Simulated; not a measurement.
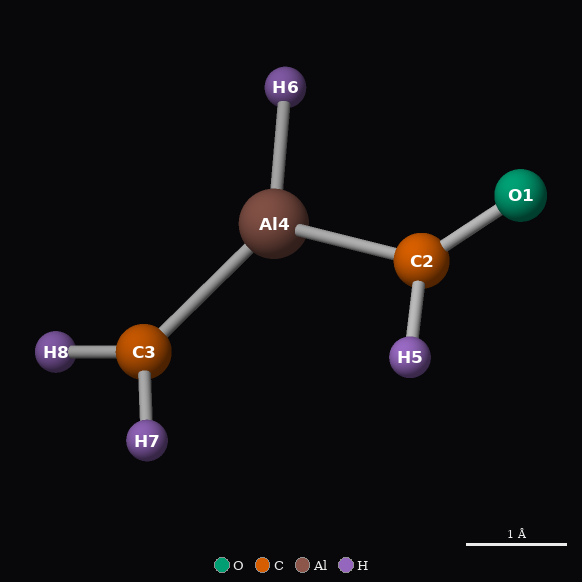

Charge −1, singlet. The computed structure is the end point of a PBE0-D4/def2-TZVPD optimisation. No frequency run is at hand to confirm it as a minimum.

### Describe the coordination of atom 2.

C2 has 3 neighbours (O1 at 1.22, Al4 at 2.03, H5 at 1.14 Å); the arrangement is trigonal planar.

### Describe the coordination of atom 3.

C3 has 3 neighbours (Al4 at 1.84, H7 at 1.09, H8 at 1.09 Å); the arrangement is trigonal planar.

### What is the geometry at Al4?

Al4 has 3 neighbours (C2 at 2.03, C3 at 1.84, H6 at 1.62 Å); the arrangement is trigonal planar.

### What is the dihedral angle O1–C2–Al4–C3?

180° in size, that is anti.

Cost: the PBE0-D4/def2-TZVPD run behind this (8 atoms in its input) took 29 s (wall time) on 2 threads of Arm Neoverse V2. The host was shared, so the time is rough. The program was a development build.
